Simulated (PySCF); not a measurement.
# C3H5BClN: core binding energies at several levels of theory

How much do the core binding energies of C3H5BClN (`C#CCB(N)Cl`) depend on the level of theory, and what does each level cost?

The runs use PySCF 2.14.0, with density-fitted response routines of our own; the level of theory stands in each step. All values are computed, except where a source is named. Atoms are numbered from 0 throughout.

## Step 1: The starting structure

11 atoms, charge 0, multiplicity 1; geometry from: GFN2-xTB. The atoms were then displaced at random by about 0.01 Å, so the start is not that level's minimum.

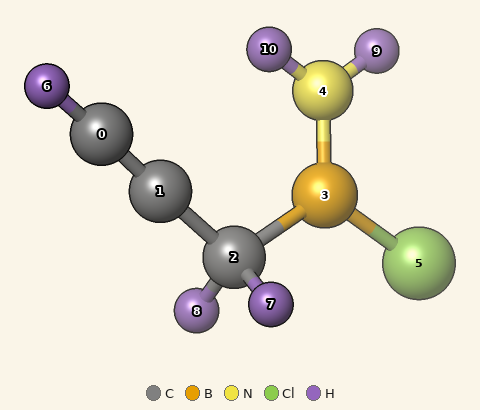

As it starts; carbon grey, boron amber, nitrogen yellow, chlorine green, hydrogen purple, atoms numbered.

## Step 2: Relaxing the molecule at PBE0-D3(BJ)/def2-SVP

Job settings and geometry (Å):

```
{"job": {"xc": "PBE0", "basis": "def2-SVP", "d3": "d3bj", "grid": 1, "shake": 0.01, "kind": "geom"}, "charge": 0, "multiplicity": 1}
C     -1.910290     0.641890    -1.186010
C     -1.332440     0.310430    -0.220470
C     -0.575090    -0.117920     0.919300
B      1.025940    -0.336340     0.594490
N      1.502780    -0.141060    -0.678210
Cl     2.072230    -0.851420     1.856190
H     -2.482020     0.975610    -2.020170
H     -0.652780     0.633670     1.717390
H     -0.996790    -1.035050     1.332760
H      2.469640    -0.266160    -0.904560
H      0.916930     0.160520    -1.426390
```

On the command line:

```
> OMP_NUM_THREADS=1 python probes_run.py task.json out
```

The driver reads the jobs from task.json and runs them one after another.

Output:

```text
step   0  E = -656.48846729  max force = 0.070734
step   1  E = -656.49209067  max force = 0.023303
step   2  E = -656.49506689  max force = 0.010055
step   3  E = -656.49536551  max force = 0.006222
step   4  E = -656.49583848  max force = 0.001475
step   5  E = -656.49586758  max force = 0.000792
step   6  E = -656.49588892  max force = 0.000723
step   7  E = -656.49589536  max force = 0.000556
step   8  E = -656.49590128  max force = 0.000262
optimisation converged
```

It took 43 s on 1 thread of Arm Neoverse V1, shared host; peak memory 0.45 GiB.

Relaxation path:

| step | energy from step 0 (eV) | largest force component (eV/Å) |
| --- | --- | --- |
| 0 | 0.0000 | 3.6373 |
| 1 | -0.0986 | 1.1983 |
| 2 | -0.1796 | 0.5170 |
| 3 | -0.1877 | 0.3199 |
| 4 | -0.2006 | 0.0758 |
| 5 | -0.2014 | 0.0407 |
| 6 | -0.2020 | 0.0372 |
| 7 | -0.2021 | 0.0286 |
| 8 | -0.2023 | 0.0135 |

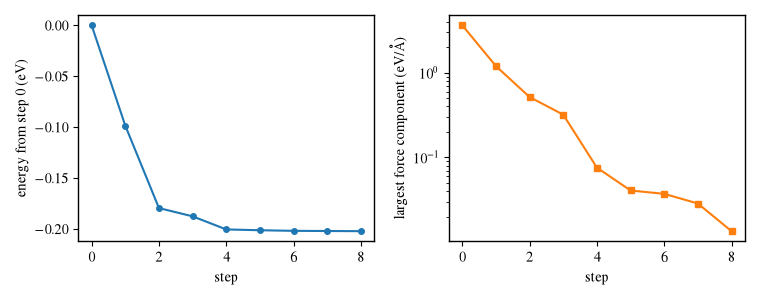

Energy and largest force along the relaxation.

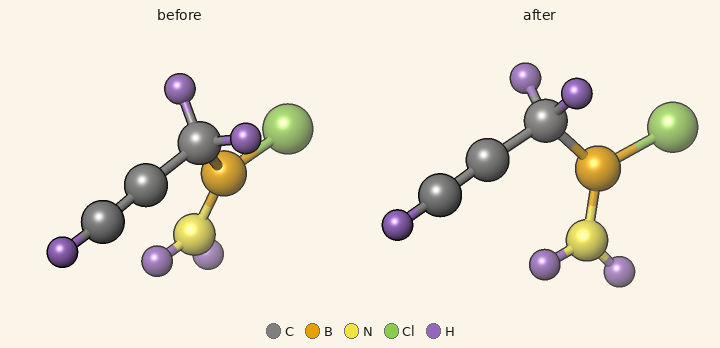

Before and after, at one scale.

Distances of close pairs at the start and the end, largest changes first:

| bond | before (Å) | after (Å) | change (Å) |
| --- | --- | --- | --- |
| B3–Cl5 | 1.718 | 1.781 | +0.062 |
| C2–B3 | 1.648 | 1.587 | -0.061 |
| C0–C1 | 1.173 | 1.213 | +0.040 |
| C1–C2 | 1.434 | 1.452 | +0.018 |
| N4–H10 | 0.997 | 1.014 | +0.017 |
| C2–H8 | 1.091 | 1.104 | +0.013 |
| B3–N4 | 1.373 | 1.384 | +0.011 |
| N4–H9 | 1.001 | 1.011 | +0.010 |

The end geometry stands in the next job.

| at the end point | value |
| --- | --- |
| rotational constants (GHz, main isotopes) | 7.751, 1.415, 1.205 |
| dipole moment (D) | 1.93 |

## Step 3: Core holes by ΔSCF: SCAN, X2C

Job settings and geometry (Å):

```
{"job": {"kind": "xps"}, "charge": 0, "multiplicity": 1}
C     -1.652359     1.276717    -1.102980
C     -1.061623     0.858123    -0.130187
C     -0.310285     0.323378     0.990897
B      0.863582    -0.655057     0.561778
N      1.148153    -0.930169    -0.764346
Cl     1.837852    -1.410318     1.846531
H     -2.196003     1.661269    -1.945627
H      0.126235     1.142828     1.589270
H     -0.978756    -0.217626     1.683686
H      1.889548    -1.549454    -1.062112
H      0.598148    -0.512491    -1.507056
```

Method: delta-SCF UKS SCAN, pcX-2 on the ionised atom, pcseg-1 elsewhere, spin-free X2C.

Output:

```text
ground state, core basis on atom 0 (C), 144 functions
  cycle   1  E = -658.33371662  |g| = 5.57e-01
  cycle   2  E = -658.29980804  |g| = 6.66e-01
  cycle   3  E = -658.40715469  |g| = 1.34e-01
  cycle   4  E = -658.41178256  |g| = 3.01e-02
  cycle   5  E = -658.41182092  |g| = 2.59e-02
  cycle   6  E = -658.41199231  |g| = 6.87e-03
  cycle   7  E = -658.41200267  |g| = 1.43e-03
  cycle   8  E = -658.41200448  |g| = 3.61e-04
  E(ground) = -658.42704956 Eh
hole in C 1s of atom 0
  cycle   1  E = -647.17197517  |g| = 1.50e+00
  cycle   2  E = -642.15715579  |g| = 2.78e+00
  cycle   3  E = -647.17686825  |g| = 9.41e-01
  cycle   4  E = -647.47994643  |g| = 7.49e-01
  cycle   5  E = -647.70760254  |g| = 2.78e-01
  cycle   6  E = -647.74583559  |g| = 4.71e-02
  cycle   7  E = -647.74674513  |g| = 3.29e-02
  cycle   8  E = -647.74740949  |g| = 1.29e-02
  cycle   9  E = -647.74762455  |g| = 6.88e-03
  cycle  10  E = -647.74775908  |g| = 4.02e-03
  cycle  11  E = -647.74778789  |g| = 2.90e-03
  cycle  12  E = -647.74779664  |g| = 8.39e-04
  cycle  13  E = -647.74779525  |g| = 3.86e-04
  E(ion) = -647.76131252 Eh   <S^2> = 0.8300   hole on atom = 1.000   binding energy = 290.229 eV
ground state, core basis on atom 1 (C), 144 functions
  cycle   1  E = -658.41229001  |g| = 6.48e-02
  cycle   2  E = -658.41049800  |g| = 8.91e-02
  cycle   3  E = -658.41197792  |g| = 4.79e-02
  cycle   4  E = -658.41256794  |g| = 7.38e-03
  cycle   5  E = -658.41258160  |g| = 8.41e-04
  cycle   6  E = -658.41258093  |g| = 2.78e-04
  E(ground) = -658.42785515 Eh
hole in C 1s of atom 1
  cycle   1  E = -647.15711925  |g| = 1.51e+00
  cycle   2  E = -640.89033983  |g| = 2.85e+00
  cycle   3  E = -646.93712092  |g| = 1.01e+00
  cycle   4  E = -647.48307751  |g| = 7.22e-01
  cycle   5  E = -647.67606600  |g| = 2.98e-01
  cycle   6  E = -647.71928583  |g| = 8.59e-02
  cycle   7  E = -647.72356372  |g| = 2.57e-02
  cycle   8  E = -647.72422713  |g| = 1.30e-02
  cycle   9  E = -647.72456942  |g| = 9.43e-03
  cycle  10  E = -647.72480788  |g| = 6.80e-03
  cycle  11  E = -647.72491795  |g| = 4.28e-03
  cycle  12  E = -647.72494610  |g| = 2.33e-03
  cycle  13  E = -647.72494939  |g| = 8.67e-04
  cycle  14  E = -647.72495029  |g| = 2.37e-04
  E(ion) = -647.73851489 Eh   <S^2> = 0.8770   hole on atom = 1.000   binding energy = 290.872 eV
ground state, core basis on atom 2 (C), 144 functions
  cycle   1  E = -658.40725593  |g| = 5.97e-02
  cycle   2  E = -658.40677689  |g| = 4.83e-02
  cycle   3  E = -658.40656327  |g| = 5.54e-02
  cycle   4  E = -658.40735762  |g| = 1.11e-02
  cycle   5  E = -658.40738756  |g| = 7.17e-04
  cycle   6  E = -658.40738767  |g| = 1.76e-04
  E(ground) = -658.42202625 Eh
hole in C 1s of atom 2
  cycle   1  E = -647.14335510  |g| = 1.51e+00
  cycle   2  E = -646.27378099  |g| = 1.90e+00
  cycle   3  E = -647.44920475  |g| = 6.99e-01
  cycle   4  E = -647.57249690  |g| = 4.95e-01
  cycle   5  E = -647.70181240  |g| = 9.13e-02
  cycle   6  E = -647.70504689  |g| = 4.23e-02
  cycle   7  E = -647.70585648  |g| = 1.32e-02
  cycle   8  E = -647.70594550  |g| = 6.53e-03
  cycle   9  E = -647.70597813  |g| = 3.12e-03
  cycle  10  E = -647.70599388  |g| = 2.03e-03
  cycle  11  E = -647.70600831  |g| = 1.31e-03
  cycle  12  E = -647.70601832  |g| = 8.58e-04
  cycle  13  E = -647.70602281  |g| = 4.74e-04
  E(ion) = -647.71922206 Eh   <S^2> = 0.7710   hole on atom = 1.000   binding energy = 291.238 eV
ground state, core basis on atom 3 (B), 144 functions
  cycle   1  E = -658.40343293  |g| = 5.53e-02
  cycle   2  E = -658.40300742  |g| = 5.24e-02
  cycle   3  E = -658.40365274  |g| = 2.06e-02
  cycle   4  E = -658.40370213  |g| = 1.60e-02
  cycle   5  E = -658.40376861  |g| = 1.43e-03
  cycle   6  E = -658.40377074  |g| = 4.20e-04
  E(ground) = -658.41984548 Eh
hole in B 1s of atom 3
  cycle   1  E = -650.74888364  |g| = 1.18e+00
  cycle   2  E = -648.22799738  |g| = 2.23e+00
  cycle   3  E = -650.95763960  |g| = 5.76e-01
  cycle   4  E = -651.09758544  |g| = 3.61e-01
  cycle   5  E = -651.13343911  |g| = 2.40e-01
  cycle   6  E = -651.16173736  |g| = 7.62e-02
  cycle   7  E = -651.16427253  |g| = 3.12e-02
  cycle   8  E = -651.16484600  |g| = 1.20e-02
  cycle   9  E = -651.16500020  |g| = 6.34e-03
  cycle  10  E = -651.16508885  |g| = 4.01e-03
  cycle  11  E = -651.16512836  |g| = 2.19e-03
  cycle  12  E = -651.16513419  |g| = 9.90e-04
  cycle  13  E = -651.16513619  |g| = 4.92e-04
  E(ion) = -651.17888277 Eh   <S^2> = 0.8198   hole on atom = 1.000   binding energy = 197.037 eV
ground state, core basis on atom 4 (N), 144 functions
  cycle   1  E = -658.42014912  |g| = 7.29e-02
  cycle   2  E = -658.42012343  |g| = 1.68e-02
  cycle   3  E = -658.42008404  |g| = 2.09e-02
  cycle   4  E = -658.42019535  |g| = 6.13e-03
  cycle   5  E = -658.42020855  |g| = 1.05e-03
  cycle   6  E = -658.42020725  |g| = 1.00e-04
  E(ground) = -658.43327842 Eh
hole in N 1s of atom 4
  cycle   1  E = -642.81920914  |g| = 1.86e+00
  cycle   2  E = -640.90460092  |g| = 2.46e+00
  cycle   3  E = -643.30893688  |g| = 5.89e-01
  cycle   4  E = -643.43854425  |g| = 3.62e-01
  cycle   5  E = -643.47705755  |g| = 2.71e-01
  cycle   6  E = -643.51479278  |g| = 7.45e-02
  cycle   7  E = -643.51738337  |g| = 2.04e-02
  cycle   8  E = -643.51761285  |g| = 6.60e-03
  cycle   9  E = -643.51764251  |g| = 2.09e-03
  cycle  10  E = -643.51764542  |g| = 9.34e-04
  cycle  11  E = -643.51764589  |g| = 2.87e-04
  E(ion) = -643.52898488 Eh   <S^2> = 0.7635   hole on atom = 1.000   binding energy = 405.566 eV
ground state, core basis on atom 5 (Cl), 155 functions
  cycle   1  E = -658.59321888  |g| = 4.85e-01
  cycle   2  E = -658.59329393  |g| = 4.84e-02
  cycle   3  E = -658.59298911  |g| = 5.00e-02
  cycle   4  E = -658.59352191  |g| = 2.11e-02
  cycle   5  E = -658.59360797  |g| = 9.87e-03
  cycle   6  E = -658.59363474  |g| = 1.30e-03
  cycle   7  E = -658.59363393  |g| = 1.71e-04
  E(ground) = -658.59158065 Eh
hole in Cl 1s of atom 5
  cycle   1  E = -553.40185676  |g| = 5.47e+00
  cycle   2  E = -552.33140617  |g| = 2.55e+00
  cycle   3  E = -536.10949041  |g| = 3.72e+00
  cycle   4  E = -554.58716085  |g| = 3.22e-01
  cycle   5  E = -554.55889681  |g| = 3.90e-01
  cycle   6  E = -554.63474299  |g| = 8.03e-02
  cycle   7  E = -554.63653088  |g| = 5.31e-02
  cycle   8  E = -554.63750718  |g| = 3.12e-02
  cycle   9  E = -554.63799023  |g| = 9.64e-03
  cycle  10  E = -554.63803529  |g| = 1.05e-03
  cycle  11  E = -554.63803618  |g| = 3.46e-04
  E(ion) = -554.64555326 Eh   <S^2> = 0.7521   hole on atom = 1.000   binding energy = 2828.515 eV
hole in Cl 2p of atom 5
  cycle   1  E = -650.53795143  |g| = 1.70e+00
  cycle   2  E = -649.13264949  |g| = 1.81e+00
  cycle   3  E = -650.53700524  |g| = 8.39e-01
  cycle   4  E = -650.94795007  |g| = 2.94e-01
  cycle   5  E = -650.92834540  |g| = 3.49e-01
  cycle   6  E = -650.99104330  |g| = 8.94e-02
  cycle   7  E = -650.99474330  |g| = 2.65e-02
  cycle   8  E = -650.99504706  |g| = 9.60e-03
  cycle   9  E = -650.99509231  |g| = 2.90e-03
  cycle  10  E = -650.99509642  |g| = 5.48e-04
  cycle  11  E = -650.99509647  |g| = 1.62e-04
  E(ion) = -651.00261186 Eh   <S^2> = 0.7516   hole on atom = 1.001   binding energy = 206.506 eV
  2p3/2 = 205.924 eV   2p1/2 = 207.578 eV
```

Wall time 48 s (1 thread of Arm Neoverse V1, shared host); peak memory 0.49 GiB.

Binding energies by hole, beside the orbital energy of the ground state; the difference holds orbital relaxation and, for a density functional, its self-interaction error:

| hole | stands for | environment | ΔSCF (eV; 2p as the shell's mean) | −ε (eV) | ⟨S²⟩ |
| --- | --- | --- | --- | --- | --- |
| C1s on C0 | C0 | terminal alkyne carbon | 290.23 | 273.5 | 0.830 |
| C1s on C1 | C1 | alkyne carbon | 290.87 (doubtful) | 273.9 | 0.877 |
| C1s on C2 | C2 | propargylic sp3 CH2 bonded to B | 291.24 | 274.2 | 0.771 |
| B1s on B3 | B3 | boron bonded to C, Cl, N | 197.04 | 181.4 | 0.820 |
| N1s on N4 | N4 | nitrogen bonded to B, 2 H | 405.57 | 386.4 | 0.763 |
| Cl1s on Cl5 | Cl5 | chlorine bonded to B | 2828.52 | 2763.4 | 0.752 |
| Cl2p on Cl5 | Cl5 | chlorine bonded to B | 206.47 | 193.2 | 0.752 |

Doubtful: the ion did not converge, its hole moved, or its ⟨S²⟩ is well above 0.75. Rows just under that mark are hardly safer.

With the spin-orbit splitting: Cl5 2p3/2 205.92, 2p1/2 207.58 eV. The table gives each 2p level as the mean over the whole 2p shell (two parts 2p3/2, one part 2p1/2), which differs a little from the single hole in the log.

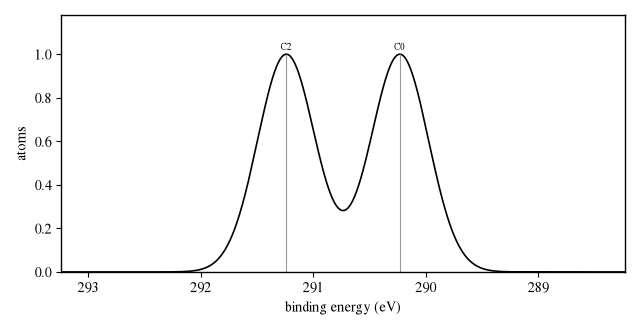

The C1s photoelectron lines, weighted by the number of atoms. Only 2 of the 3 C atoms are covered by sound results. Lines are broadened to a width of 0.60 eV (Gaussian).

## Step 4: Core-electron binding energies: B3LYP, X2C

Same as in step 3 but for these lines:

```diff
@@ -1,2 +1,2 @@
-{"job": {"kind": "xps"}, "charge": 0, "multiplicity": 1}
+{"job": {"kind": "xps", "xc": "B3LYP"}, "charge": 0, "multiplicity": 1}
 C     -1.652359     1.276717    -1.102980
```

With the program's defaults for keys left out, this is: delta-SCF UKS B3LYP, pcX-2 on the ionised atom, pcseg-1 elsewhere, spin-free X2C.

Output:

```text
ground state, core basis on atom 0 (C), 144 functions
  cycle   1  E = -658.43890592  |g| = 4.84e-01
  cycle   2  E = -658.42657309  |g| = 5.45e-01
  cycle   3  E = -658.49444691  |g| = 1.12e-01
  cycle   4  E = -658.49720339  |g| = 4.07e-02
  cycle   5  E = -658.49750902  |g| = 2.26e-02
  cycle   6  E = -658.49762921  |g| = 3.05e-03
  cycle   7  E = -658.49763135  |g| = 7.07e-04
  cycle   8  E = -658.49763254  |g| = 1.35e-04
  E(ground) = -658.49750018 Eh
hole in C 1s of atom 0
  cycle   1  E = -647.25955001  |g| = 1.51e+00
  cycle   2  E = -644.76317145  |g| = 2.52e+00
  cycle   3  E = -647.62863060  |g| = 5.54e-01
  cycle   4  E = -647.69741012  |g| = 5.27e-01
  cycle   5  E = -647.81095666  |g| = 1.71e-01
  cycle   6  E = -647.82474429  |g| = 2.03e-02
  cycle   7  E = -647.82500822  |g| = 9.18e-03
  cycle   8  E = -647.82507187  |g| = 5.64e-03
  cycle   9  E = -647.82510313  |g| = 2.50e-03
  cycle  10  E = -647.82512145  |g| = 1.45e-03
  cycle  11  E = -647.82512451  |g| = 4.63e-04
  E(ion) = -647.82499692 Eh   <S^2> = 0.7778   hole on atom = 1.000   binding energy = 290.414 eV
ground state, core basis on atom 1 (C), 144 functions
  cycle   1  E = -658.49805735  |g| = 4.58e-02
  cycle   2  E = -658.49766494  |g| = 4.52e-02
  cycle   3  E = -658.49790984  |g| = 3.21e-02
  cycle   4  E = -658.49816527  |g| = 4.48e-03
  cycle   5  E = -658.49817081  |g| = 2.76e-04
  E(ground) = -658.49805112 Eh
hole in C 1s of atom 1
  cycle   1  E = -647.24599467  |g| = 1.52e+00
  cycle   2  E = -645.36116184  |g| = 2.33e+00
  cycle   3  E = -647.67639546  |g| = 4.16e-01
  cycle   4  E = -647.73748180  |g| = 3.52e-01
  cycle   5  E = -647.78878567  |g| = 1.66e-01
  cycle   6  E = -647.80132816  |g| = 3.71e-02
  cycle   7  E = -647.80220659  |g| = 1.25e-02
  cycle   8  E = -647.80239790  |g| = 6.12e-03
  cycle   9  E = -647.80251875  |g| = 3.69e-03
  cycle  10  E = -647.80257004  |g| = 2.09e-03
  cycle  11  E = -647.80257359  |g| = 6.82e-04
  cycle  12  E = -647.80257508  |g| = 2.77e-04
  E(ion) = -647.80244356 Eh   <S^2> = 0.7873   hole on atom = 1.000   binding energy = 291.042 eV
ground state, core basis on atom 2 (C), 144 functions
  cycle   1  E = -658.49286317  |g| = 4.19e-02
  cycle   2  E = -658.49285304  |g| = 1.40e-02
  cycle   3  E = -658.49285242  |g| = 1.39e-02
  cycle   4  E = -658.49289292  |g| = 4.73e-03
  cycle   5  E = -658.49289870  |g| = 3.77e-04
  E(ground) = -658.49277143 Eh
hole in C 1s of atom 2
  cycle   1  E = -647.23492156  |g| = 1.52e+00
  cycle   2  E = -646.60365566  |g| = 1.78e+00
  cycle   3  E = -647.64619131  |g| = 5.40e-01
  cycle   4  E = -647.70262563  |g| = 4.15e-01
  cycle   5  E = -647.78879144  |g| = 5.50e-02
  cycle   6  E = -647.79004876  |g| = 2.23e-02
  cycle   7  E = -647.79026857  |g| = 6.16e-03
  cycle   8  E = -647.79028781  |g| = 1.56e-03
  cycle   9  E = -647.79029068  |g| = 8.46e-04
  cycle  10  E = -647.79029012  |g| = 3.23e-04
  E(ion) = -647.79014610 Eh   <S^2> = 0.7589   hole on atom = 1.000   binding energy = 291.233 eV
ground state, core basis on atom 3 (B), 144 functions
  cycle   1  E = -658.49115503  |g| = 3.67e-02
  cycle   2  E = -658.49112092  |g| = 2.36e-02
  cycle   3  E = -658.49123943  |g| = 1.10e-02
  cycle   4  E = -658.49126940  |g| = 3.48e-03
  cycle   5  E = -658.49127056  |g| = 7.65e-04
  cycle   6  E = -658.49127029  |g| = 1.73e-04
  E(ground) = -658.49112446 Eh
hole in B 1s of atom 3
  cycle   1  E = -650.82189294  |g| = 1.18e+00
  cycle   2  E = -648.56935806  |g| = 2.13e+00
  cycle   3  E = -651.07019391  |g| = 5.32e-01
  cycle   4  E = -651.20722013  |g| = 2.72e-01
  cycle   5  E = -651.22616790  |g| = 1.80e-01
  cycle   6  E = -651.23975885  |g| = 1.62e-01
  cycle   7  E = -651.21211710  |g| = 4.00e-01
  cycle   8  E = -651.24440578  |g| = 4.95e-02
  cycle   9  E = -651.23609950  |g| = 2.37e-01
  cycle  10  E = -651.23926118  |g| = 2.05e-01
[... 30 cycles left out ...]
  cycle  41  E = -651.10867162  |g| = 7.55e-01
  cycle  42  E = -650.98294616  |g| = 1.03e+00
  cycle  43  E = -650.98570643  |g| = 1.02e+00
  cycle  44  E = -650.95088826  |g| = 1.08e+00
  cycle  45  E = -650.95802663  |g| = 1.07e+00
  cycle  46  E = -651.04154857  |g| = 9.07e-01
  cycle  47  E = -651.24468669  |g| = 5.26e-02
  cycle  48  E = -651.24405896  |g| = 3.14e-02
  cycle  49  E = -651.24261587  |g| = 1.46e-02
  cycle  50  E = -651.24472416  |g| = 7.57e-02
hole again with damping 0.5
  cycle   1  E = -650.82189294  |g| = 1.18e+00
  cycle   2  E = -648.56935806  |g| = 2.13e+00
  cycle   3  E = -649.99972187  |g| = 1.43e+00
  cycle   4  E = -650.94583675  |g| = 7.29e-01
  cycle   5  E = -651.11243373  |g| = 4.87e-01
  cycle   6  E = -650.55307870  |g| = 1.12e+00
  cycle   7  E = -651.22672311  |g| = 3.03e-01
  cycle   8  E = -651.24151341  |g| = 6.41e-02
  cycle   9  E = -651.23921243  |g| = 2.07e-01
  cycle  10  E = -651.23916494  |g| = 2.13e-01
[... 60 cycles left out ...]
  cycle  71  E = -651.24191492  |g| = 3.41e-02
  cycle  72  E = -651.24182167  |g| = 3.53e-02
  cycle  73  E = -651.24186733  |g| = 3.54e-02
  cycle  74  E = -651.24188854  |g| = 3.52e-02
  cycle  75  E = -651.24206039  |g| = 3.15e-02
  cycle  76  E = -651.24543581  |g| = 5.52e-02
  cycle  77  E = -651.24191710  |g| = 3.37e-02
  cycle  78  E = -651.24192857  |g| = 3.35e-02
  cycle  79  E = -651.24221148  |g| = 2.91e-02
  cycle  80  E = -651.24244300  |g| = 2.70e-02
hole again, all orbitals by overlap
  cycle   1  E = -650.82189294  |g| = 1.18e+00
  cycle   2  E = -649.87026869  |g| = 1.76e+00
  cycle   3  E = -650.85862347  |g| = 8.25e-01
  cycle   4  E = -651.13528865  |g| = 4.67e-01
  cycle   5  E = -651.19188678  |g| = 3.14e-01
  cycle   6  E = -650.95537440  |g| = 7.53e-01
  cycle   7  E = -651.24150793  |g| = 3.50e-02
  cycle   8  E = -651.24210783  |g| = 1.46e-02
  cycle   9  E = -651.24328203  |g| = 1.26e-01
  cycle  10  E = -651.24232473  |g| = 1.52e-01
[... 60 cycles left out ...]
  cycle  71  E = -651.24265144  |g| = 5.78e-03
  cycle  72  E = -651.24216530  |g| = 1.28e-02
  cycle  73  E = -651.24253244  |g| = 5.19e-03
  cycle  74  E = -651.24218443  |g| = 1.12e-02
  cycle  75  E = -651.24217571  |g| = 1.08e-02
  cycle  76  E = -651.24216726  |g| = 1.14e-02
  cycle  77  E = -651.24218553  |g| = 1.11e-02
  cycle  78  E = -651.24218918  |g| = 1.12e-02
  cycle  79  E = -651.24216694  |g| = 1.13e-02
  cycle  80  E = -651.24216597  |g| = 1.13e-02
  E(ion) = -651.24202911 Eh   <S^2> = 0.7681   hole on atom = 0.987   binding energy = 197.258 eV
ground state, core basis on atom 4 (N), 144 functions
  cycle   1  E = -658.50475283  |g| = 5.37e-02
  cycle   2  E = -658.50467397  |g| = 2.59e-02
  cycle   3  E = -658.50467868  |g| = 2.56e-02
  cycle   4  E = -658.50481441  |g| = 2.97e-03
  cycle   5  E = -658.50481432  |g| = 8.44e-04
  cycle   6  E = -658.50481724  |g| = 1.19e-04
  E(ground) = -658.50500267 Eh
hole in N 1s of atom 4
  cycle   1  E = -642.91267855  |g| = 1.87e+00
  cycle   2  E = -642.33186500  |g| = 2.03e+00
  cycle   3  E = -643.54989817  |g| = 3.46e-01
  cycle   4  E = -643.57147133  |g| = 2.42e-01
  cycle   5  E = -643.60038223  |g| = 8.70e-02
  cycle   6  E = -643.60389468  |g| = 2.70e-02
  cycle   7  E = -643.60426692  |g| = 4.55e-03
  cycle   8  E = -643.60427783  |g| = 1.41e-03
  cycle   9  E = -643.60427925  |g| = 4.18e-04
  E(ion) = -643.60444336 Eh   <S^2> = 0.7580   hole on atom = 1.000   binding energy = 405.465 eV
ground state, core basis on atom 5 (Cl), 155 functions
  cycle   1  E = -658.67778837  |g| = 2.63e-01
  cycle   2  E = -658.67788780  |g| = 4.40e-02
  cycle   3  E = -658.67782063  |g| = 3.64e-02
  cycle   4  E = -658.67807173  |g| = 1.45e-02
  cycle   5  E = -658.67811350  |g| = 5.00e-03
  cycle   6  E = -658.67812008  |g| = 1.01e-03
  cycle   7  E = -658.67812035  |g| = 1.24e-04
  E(ground) = -658.67805981 Eh
hole in Cl 1s of atom 5
  cycle   1  E = -553.58118288  |g| = 5.52e+00
  cycle   2  E = -553.86659346  |g| = 2.22e+00
  cycle   3  E = -554.47154309  |g| = 8.48e-01
  cycle   4  E = -554.74804529  |g| = 3.77e-01
  cycle   5  E = -554.78996420  |g| = 2.53e-01
  cycle   6  E = -554.81980668  |g| = 6.26e-02
  cycle   7  E = -554.82158376  |g| = 1.56e-02
  cycle   8  E = -554.82168750  |g| = 4.45e-03
  cycle   9  E = -554.82169910  |g| = 4.51e-04
  E(ion) = -554.82170970 Eh   <S^2> = 0.7511   hole on atom = 1.000   binding energy = 2826.075 eV
hole in Cl 2p of atom 5
  cycle   1  E = -650.64724743  |g| = 1.66e+00
  cycle   2  E = -650.64696968  |g| = 1.24e+00
  cycle   3  E = -651.05310419  |g| = 2.96e-01
  cycle   4  E = -651.08414963  |g| = 1.91e-01
  cycle   5  E = -651.09853667  |g| = 8.39e-02
  cycle   6  E = -651.10179767  |g| = 2.83e-02
  cycle   7  E = -651.10216188  |g| = 6.01e-03
  cycle   8  E = -651.10217965  |g| = 9.05e-04
  cycle   9  E = -651.10217981  |g| = 3.55e-04
  E(ion) = -651.10215002 Eh   <S^2> = 0.7518   hole on atom = 1.001   binding energy = 206.151 eV
  2p3/2 = 205.512 eV   2p1/2 = 207.162 eV
```

Run time: 2 min. Hardware: 1 thread of Arm Neoverse V1, shared host; peak memory 0.57 GiB.

Diagnosis: The run did not converge. Numbers from the part that failed are no properties of the molecule.

(Continued in part 2 of 4.)
